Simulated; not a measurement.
Molecular dynamics, with input and output: C₂H₈FNO₂Si (part 1 of 3)

System: C₂H₈FNO₂Si.
Method: RKS LDA/6-31G.

One setting was made poor on purpose. It belongs to a series of runs on one base structure; here: dynamics from the last frame of an earlier run.

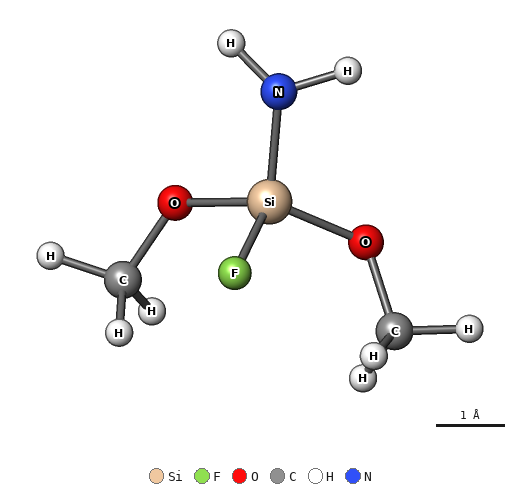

Figure 1. The input geometry (ball-and-stick view, seen at a tilt). Bond lengths as drawn: C–H 1.07 to 1.17 Å, C–O 1.41 to 1.43 Å, F–Si 1.69 Å, H–N 1.01 to 1.07 Å, N–Si 1.68 Å and O–Si 1.68 to 1.75 Å.

Input file:
```yaml
crystal:
  periodic: [false, false, false]
  atoms:
    - { symbol: Si, position_ang: [-0.085621, -0.006509, -0.173593] }
    - { symbol: F, position_ang: [0.407669, -0.356113, 1.400498] }
    - { symbol: O, position_ang: [1.20995, -0.282371, -1.202031] }
    - { symbol: C, position_ang: [2.346966, -0.981573, -0.760209] }
    - { symbol: H, position_ang: [2.169218, -2.103569, -0.943183] }
    - { symbol: H, position_ang: [3.189211, -0.567263, -1.349173] }
    - { symbol: H, position_ang: [2.584318, -0.805695, 0.374332] }
    - { symbol: "N", position_ang: [-0.785432, 1.495232, -0.447506] }
    - { symbol: H, position_ang: [-1.772835, 1.710242, -0.439471] }
    - { symbol: H, position_ang: [-0.134241, 2.147436, -0.988952] }
    - { symbol: O, position_ang: [-1.443536, -1.097595, -0.337635] }
    - { symbol: C, position_ang: [-1.514895, -2.455888, 0.099942] }
    - { symbol: H, position_ang: [-0.927778, -2.666664, 0.995187] }
    - { symbol: H, position_ang: [-2.57785, -2.624388, 0.441221] }
    - { symbol: H, position_ang: [-1.136289, -3.112758, -0.660561] }
basis:
  gaussian: { orbitals: "6-31G" }
hamiltonian:
  xc: lda
md:
  timestep: 2.0
  n_steps: 40
  ensemble: nvt_nose_hoover
  temperature: 50.0
  initial_velocities: maxwell_boltzmann
  seed: 665391
  nose_hoover: { tau: 300.0, chain_length: 5 }
```

Hardware: 1 thread of Intel Xeon (Granite Rapids), 32 GiB of memory available, shared host.

Command:
```bash
dft run input.yaml --threads 1 --pin off --max-ram 2048MiB --backend cpu --events-out ev --progress --plain --runs-dir out
```

The program's output:
```
Engine: dft, x86_64-unknown-linux-gnu
Functional definition: SPW92
  exchange = slater_x
  correlation = pw_c
1124 factors; integrals over basis functions are off by at most 1.7e-4 eV
mean field evaluation 1: about -18252.9930 eV, gradient 9.3e1 eV
mean field evaluation 2: about -18211.1444 eV, gradient 1.6e2 eV
mean field evaluation 4: about -18270.3389 eV, gradient 1.1e1 eV
mean field evaluation 8: about -18270.5338 eV, gradient 1.8e-1 eV
mean field evaluation 16: about -18270.5339 eV, gradient 1.1e-4 eV
mean field -18270.53390178 eV, -671.4297366778 hartree, gradient 9.7e-6 eV, S^2 0.000000; 0 other end points of the search recorded, 0 dependent functions left out
the calculation of the forces begins
reference -18270.53393381 eV, -671.4297378550 hartree; 33, 33 occupied and 50, 50 virtual orbitals, 1124 factors
md step     0: t =     0.00 fs  T =    50.0 K  F+E_penalty+E_count = -18270.53390178 eV  E_kin = 0.084019 eV  conserved = -18270.44988278 eV  (29 SCF iters)
these checks for a lower state are left out or cut short: starts, cluster_reference, orbital_swaps, neighbouring_geometries, increment
1124 factors; integrals over basis functions are off by at most 1.7e-4 eV
mean field -18270.66486296 eV, -671.4345494123 hartree, gradient 2.0e-5 eV, S^2 0.000000; 0 other end points of the search recorded, 0 dependent functions left out
[... from here on the field's lines of each further geometry are left out, up to the last ...]
md step     1: t =     2.00 fs  T =   104.7 K  F+E_penalty+E_count = -18270.66486296 eV  E_kin = 0.175946 eV  conserved = -18270.48891445 eV  (29 SCF iters)
md step     2: t =     4.00 fs  T =   145.8 K  F+E_penalty+E_count = -18270.71115262 eV  E_kin = 0.245031 eV  conserved = -18270.46609636 eV  (29 SCF iters)
md step     3: t =     6.00 fs  T =   188.4 K  F+E_penalty+E_count = -18270.78472636 eV  E_kin = 0.316609 eV  conserved = -18270.46801176 eV  (29 SCF iters)
md step     4: t =     8.00 fs  T =   212.9 K  F+E_penalty+E_count = -18270.83887055 eV  E_kin = 0.357775 eV  conserved = -18270.48081350 eV  (28 SCF iters)
md step     5: t =    10.00 fs  T =   188.2 K  F+E_penalty+E_count = -18270.79463552 eV  E_kin = 0.316202 eV  conserved = -18270.47788459 eV  (29 SCF iters)
md step     6: t =    12.00 fs  T =   141.5 K  F+E_penalty+E_count = -18270.67961325 eV  E_kin = 0.237702 eV  conserved = -18270.44107662 eV  (29 SCF iters)
md step     7: t =    14.00 fs  T =   170.1 K  F+E_penalty+E_count = -18270.78090726 eV  E_kin = 0.285823 eV  conserved = -18270.49392911 eV  (29 SCF iters)
md step     8: t =    16.00 fs  T =   117.9 K  F+E_penalty+E_count = -18270.64759030 eV  E_kin = 0.198176 eV  conserved = -18270.44791828 eV  (30 SCF iters)
md step     9: t =    18.00 fs  T =   164.0 K  F+E_penalty+E_count = -18270.77208795 eV  E_kin = 0.275555 eV  conserved = -18270.49466657 eV  (29 SCF iters)
md step    10: t =    20.00 fs  T =   138.2 K  F+E_penalty+E_count = -18270.68358881 eV  E_kin = 0.232167 eV  conserved = -18270.44911342 eV  (29 SCF iters)
md step    11: t =    22.00 fs  T =   142.7 K  F+E_penalty+E_count = -18270.72690746 eV  E_kin = 0.239754 eV  conserved = -18270.48439520 eV  (30 SCF iters)
md step    12: t =    24.00 fs  T =   164.7 K  F+E_penalty+E_count = -18270.74674017 eV  E_kin = 0.276814 eV  conserved = -18270.46662999 eV  (30 SCF iters)
md step    13: t =    26.00 fs  T =   206.1 K  F+E_penalty+E_count = -18270.83984762 eV  E_kin = 0.346279 eV  conserved = -18270.48955763 eV  (29 SCF iters)
md step    14: t =    28.00 fs  T =   200.5 K  F+E_penalty+E_count = -18270.80568532 eV  E_kin = 0.336943 eV  conserved = -18270.46385896 eV  (29 SCF iters)
md step    15: t =    30.00 fs  T =   217.1 K  F+E_penalty+E_count = -18270.87204026 eV  E_kin = 0.364742 eV  conserved = -18270.50142136 eV  (28 SCF iters)
md step    16: t =    32.00 fs  T =   150.9 K  F+E_penalty+E_count = -18270.73131494 eV  E_kin = 0.253495 eV  conserved = -18270.47098606 eV  (30 SCF iters)
md step    17: t =    34.00 fs  T =   129.3 K  F+E_penalty+E_count = -18270.69536220 eV  E_kin = 0.217321 eV  conserved = -18270.47043159 eV  (29 SCF iters)
md step    18: t =    36.00 fs  T =   146.5 K  F+E_penalty+E_count = -18270.75078049 eV  E_kin = 0.246189 eV  conserved = -18270.49618228 eV  (30 SCF iters)
md step    19: t =    38.00 fs  T =   141.4 K  F+E_penalty+E_count = -18270.71329968 eV  E_kin = 0.237654 eV  conserved = -18270.46636199 eV  (28 SCF iters)
md step    20: t =    40.00 fs  T =   191.5 K  F+E_penalty+E_count = -18270.82463163 eV  E_kin = 0.321791 eV  conserved = -18270.49249418 eV  (30 SCF iters)
md step    21: t =    42.00 fs  T =   176.5 K  F+E_penalty+E_count = -18270.78472797 eV  E_kin = 0.296551 eV  conserved = -18270.47658636 eV  (29 SCF iters)
md step    22: t =    44.00 fs  T =   157.1 K  F+E_penalty+E_count = -18270.75488353 eV  E_kin = 0.264020 eV  conserved = -18270.47808236 eV  (30 SCF iters)
md step    23: t =    46.00 fs  T =   171.9 K  F+E_penalty+E_count = -18270.78438846 eV  E_kin = 0.288840 eV  conserved = -18270.48153801 eV  (29 SCF iters)
md step    24: t =    48.00 fs  T =   155.5 K  F+E_penalty+E_count = -18270.75098868 eV  E_kin = 0.261327 eV  conserved = -18270.47437149 eV  (30 SCF iters)
md step    25: t =    50.00 fs  T =   141.6 K  F+E_penalty+E_count = -18270.72738736 eV  E_kin = 0.238012 eV  conserved = -18270.47287762 eV  (29 SCF iters)
md step    26: t =    52.00 fs  T =   155.4 K  F+E_penalty+E_count = -18270.77497137 eV  E_kin = 0.261123 eV  conserved = -18270.49610031 eV  (29 SCF iters)
md step    27: t =    54.00 fs  T =    86.3 K  F+E_penalty+E_count = -18270.61984751 eV  E_kin = 0.144994 eV  conserved = -18270.45605816 eV  (29 SCF iters)
md step    28: t =    56.00 fs  T =   102.6 K  F+E_penalty+E_count = -18270.67016120 eV  E_kin = 0.172372 eV  conserved = -18270.47816148 eV  (28 SCF iters)
md step    29: t =    58.00 fs  T =   121.1 K  F+E_penalty+E_count = -18270.70639863 eV  E_kin = 0.203419 eV  conserved = -18270.48234955 eV  (29 SCF iters)
md step    30: t =    60.00 fs  T =   142.4 K  F+E_penalty+E_count = -18270.72791795 eV  E_kin = 0.239205 eV  conserved = -18270.46687643 eV  (29 SCF iters)
md step    31: t =    62.00 fs  T =   221.0 K  F+E_penalty+E_count = -18270.88535213 eV  E_kin = 0.371415 eV  conserved = -18270.49038204 eV  (29 SCF iters)
md step    32: t =    64.00 fs  T =   195.6 K  F+E_penalty+E_count = -18270.83326541 eV  E_kin = 0.328651 eV  conserved = -18270.47900147 eV  (29 SCF iters)
md step    33: t =    66.00 fs  T =   164.8 K  F+E_penalty+E_count = -18270.77895093 eV  E_kin = 0.276973 eV  conserved = -18270.47451158 eV  (29 SCF iters)
md step    34: t =    68.00 fs  T =   165.0 K  F+E_penalty+E_count = -18270.80102793 eV  E_kin = 0.277254 eV  conserved = -18270.49455651 eV  (29 SCF iters)
md step    35: t =    70.00 fs  T =   110.7 K  F+E_penalty+E_count = -18270.67610606 eV  E_kin = 0.186053 eV  conserved = -18270.45933361 eV  (29 SCF iters)
md step    36: t =    72.00 fs  T =   149.9 K  F+E_penalty+E_count = -18270.77395923 eV  E_kin = 0.251885 eV  conserved = -18270.48990911 eV  (29 SCF iters)
md step    37: t =    74.00 fs  T =   162.3 K  F+E_penalty+E_count = -18270.80114236 eV  E_kin = 0.272801 eV  conserved = -18270.49440688 eV  (29 SCF iters)
md step    38: t =    76.00 fs  T =   133.7 K  F+E_penalty+E_count = -18270.72404736 eV  E_kin = 0.224694 eV  conserved = -18270.46370226 eV  (29 SCF iters)
md step    39: t =    78.00 fs  T =   183.3 K  F+E_penalty+E_count = -18270.84350667 eV  E_kin = 0.307967 eV  conserved = -18270.49801244 eV  (29 SCF iters)
the calculation of the forces begins
reference -18270.78337127 eV, -671.4389045124 hartree; 33, 33 occupied and 50, 50 virtual orbitals, 1124 factors
1124 factors; integrals over basis functions are off by at most 1.7e-4 eV
mean field evaluation 352: about -18270.7833 eV, gradient 1.6e-3 eV
mean field -18270.78333950 eV, -671.4389033449 hartree, gradient 1.9e-5 eV, S^2 0.000000; 1 other end points of the search recorded, 0 dependent functions left out
the calculation of the forces begins
reference -18270.78337127 eV, -671.4389045124 hartree; 33, 33 occupied and 50, 50 virtual orbitals, 1124 factors
md step    40: t =    80.00 fs  T =   158.8 K  F+E_penalty+E_count = -18270.78333950 eV  E_kin = 0.266917 eV  conserved = -18270.47682134 eV  (28 SCF iters)
```

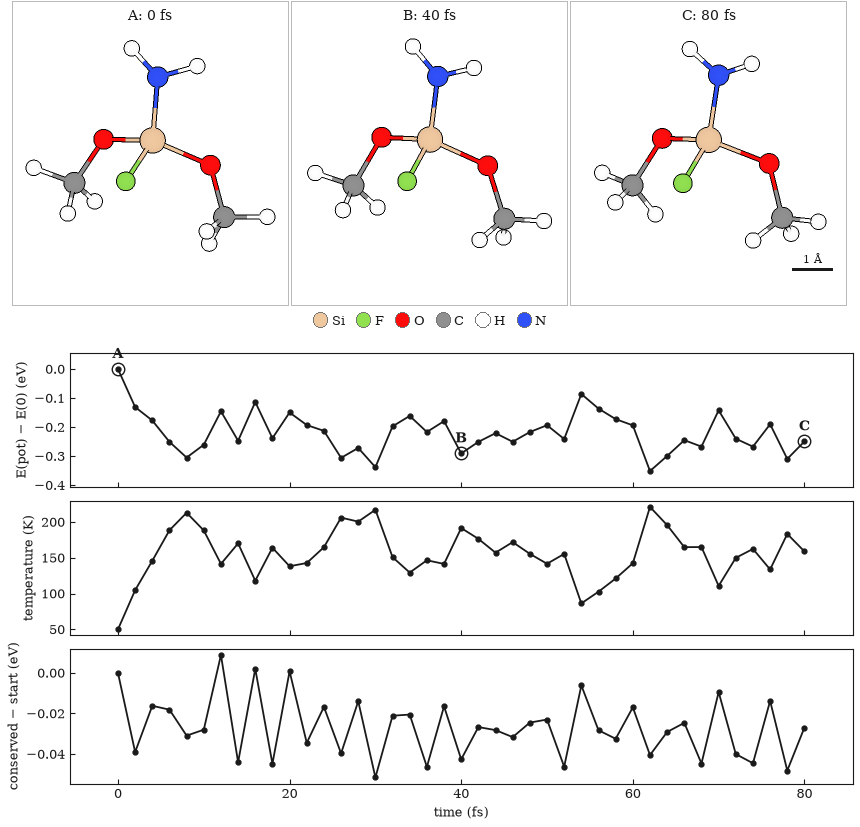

Figure 2. Frames of the molecular dynamics (ball-and-stick, seen at a tilt) above the curves, on which the letters mark them. The trajectory kept here has 41 frames over 80 fs. The temperature starts at 50 K, ranges from 50 to 221 K and averages 155 K over the second half. The potential energy ends 0.249 eV below its first value. The conserved quantity stays within 0.06 eV. After an unweighted best fit of the last frame on the first, the root-mean-square displacement is 0.37 Å, and H7 has moved furthest (0.71 Å).

```
Total energy: -18270.78337127 eV, -671.4389045124 hartree
Atom 0 at    -0.133779    -0.021021    -0.162381 Å, force    -0.800981     0.132477    -0.551387 eV/Å
Atom 1 at     0.405340    -0.419518     1.393755 Å, force     0.073213     0.100746     0.054212 eV/Å
Atom 2 at     1.245281    -0.168284    -1.125745 Å, force    -0.014149    -0.042780    -0.004488 eV/Å
Atom 3 at     2.323276    -1.059640    -0.828070 Å, force     0.093559     0.881397    -0.606582 eV/Å
Atom 4 at     2.394701    -1.855530    -1.542815 Å, force    -0.370785    -0.997172    -0.749340 eV/Å
Atom 5 at     3.253669    -0.524396    -0.946212 Å, force     0.720419     0.667760     0.064613 eV/Å
Atom 6 at     2.284472    -1.440539     0.166016 Å, force    -0.147689    -0.572334     1.345727 eV/Å
Atom 7 at    -0.773587     1.522229    -0.559134 Å, force     0.792630    -1.021526     0.656708 eV/Å
Atom 8 at    -1.702688     1.792154    -0.329743 Å, force    -1.107107     0.132553     0.131479 eV/Å
Atom 9 at    -0.165211     2.264130    -0.833486 Å, force     0.599056     0.647081    -0.419045 eV/Å
Atom 10 at    -1.454395    -1.084776    -0.363504 Å, force     0.271830    -0.709902     0.130927 eV/Å
Atom 11 at    -1.440505    -2.432315     0.211871 Å, force    -1.375370    -0.065189    -0.678415 eV/Å
Atom 12 at    -1.192302    -2.359020     1.292157 Å, force    -0.163593    -0.359936    -0.213074 eV/Å
Atom 13 at    -2.469056    -2.898383    -0.006032 Å, force     0.905521     0.833477     0.719723 eV/Å
Atom 14 at    -0.781277    -3.141786    -0.329949 Å, force     0.523447     0.373348     0.118942 eV/Å
Dipole moment:     0.113790    -0.052934     0.072984 e Å
```

Trajectory as extended XYZ (Å, eV, eV/Å), 31 of the 41 frames kept, from step=0 to step=40:
```
15
Properties=species:S:1:pos:R:3:forces:R:3 step=0 time_fs=0.0 energy=-18270.53390 temperature=50.0
Si   -0.0856   -0.0065   -0.1736   -2.5919  -2.0102   0.5151
F     0.4077   -0.3561    1.4005    0.4793   0.0590  -0.0048
O     1.2100   -0.2824   -1.2020   -0.5840   0.9131   0.0425
C     2.3470   -0.9816   -0.7602    1.1317  -1.0759   1.1950
H     2.1692   -2.1036   -0.9432    0.6293   1.1303   0.2269
H     3.1892   -0.5673   -1.3492    0.0980  -0.5421   0.0907
H     2.5843   -0.8057    0.3743   -0.4117  -0.3610  -1.5575
N    -0.7854    1.4952   -0.4475    1.9477   1.7568  -1.6322
H    -1.7728    1.7102   -0.4395   -0.1794  -0.0019   0.1346
H    -0.1342    2.1474   -0.9890   -1.4535  -0.6445   0.9687
O    -1.4435   -1.0976   -0.3376    0.9414   0.8779  -0.0021
C    -1.5149   -2.4559    0.0999   -0.9848   0.8089   1.1121
H    -0.9278   -2.6667    0.9952    0.5686   0.1958   0.6012
H    -2.5779   -2.6244    0.4412    0.6052  -0.2556  -0.7719
H    -1.1363   -3.1128   -0.6606   -0.1959  -0.8505  -0.9186
15
Properties=species:S:1:pos:R:3:forces:R:3 step=1 time_fs=2.0 energy=-18270.66486 temperature=104.7
Si   -0.0865   -0.0107   -0.1751   -2.5573  -1.7619   0.5659
F     0.4069   -0.3544    1.4054    0.4444   0.0580  -0.1360
O     1.2103   -0.2805   -1.2072   -0.5565   0.8925   0.1344
C     2.3498   -0.9831   -0.7599    0.8716  -0.9227   1.0151
H     2.1611   -2.0903   -0.9479    0.6674   0.8267   0.1004
H     3.1927   -0.5582   -1.3412    0.0988  -0.5767   0.1501
H     2.5599   -0.8387    0.3721   -0.2709  -0.1755  -1.3439
N    -0.7831    1.4996   -0.4486    0.8141   0.1088  -0.4866
H    -1.7655    1.7114   -0.4458   -0.4474  -0.0191   0.1935
H    -0.1723    2.1216   -0.9537    0.0349   0.8467  -0.2191
O    -1.4448   -1.0963   -0.3382    0.9234   0.8658   0.0617
C    -1.5161   -2.4527    0.1055    0.7528   0.0824   0.1567
H    -0.9109   -2.6695    1.0096    0.1894   0.2953   0.1199
H    -2.5514   -2.6228    0.4103   -0.3817  -0.4255  -0.3690
H    -1.1173   -3.1246   -0.6870   -0.5828  -0.0946   0.0569
15
Properties=species:S:1:pos:R:3:forces:R:3 step=3 time_fs=6.0 energy=-18270.78473 temperature=188.4
Si   -0.0985   -0.0257   -0.1759   -1.6963  -0.6863   0.3562
F     0.4081   -0.3506    1.4140    0.3450   0.0046  -0.3437
O     1.2073   -0.2706   -1.2164   -0.0341   0.4317   0.3290
C     2.3622   -0.9918   -0.7538   -0.1976   0.6847  -1.7434
H     2.2105   -2.0235   -0.9599    0.0522  -1.5546  -0.5203
H     3.2156   -0.5989   -1.3108    0.3492  -0.0518  -0.0331
H     2.4954   -0.9103    0.2817    0.4263   0.4625   2.1866
N    -0.7768    1.5058   -0.4521    0.5720   1.0336  -0.9682
H    -1.7802    1.7044   -0.4348    0.2737  -0.2028   0.1873
H    -0.1950    2.2138   -0.9450   -0.5576  -0.4616   0.5209
O    -1.4411   -1.0881   -0.3388    0.4534   0.2860   0.1232
C    -1.5074   -2.4469    0.1163    0.7118  -0.4273  -0.3681
H    -0.8743   -2.6400    1.0312   -0.4434   0.1999  -0.4082
H    -2.5660   -2.6694    0.3215   -0.0004  -0.0789   0.1281
H    -1.1491   -3.1385   -0.7075   -0.2543   0.3603   0.5536
```

Time and hardware: the LDA/6-31G dynamics run behind this (15 atoms in its input) took 95 s (wall time) on one thread of Intel Xeon 6975P-C (Granite Rapids). The machine was shared, and the program was a development build.
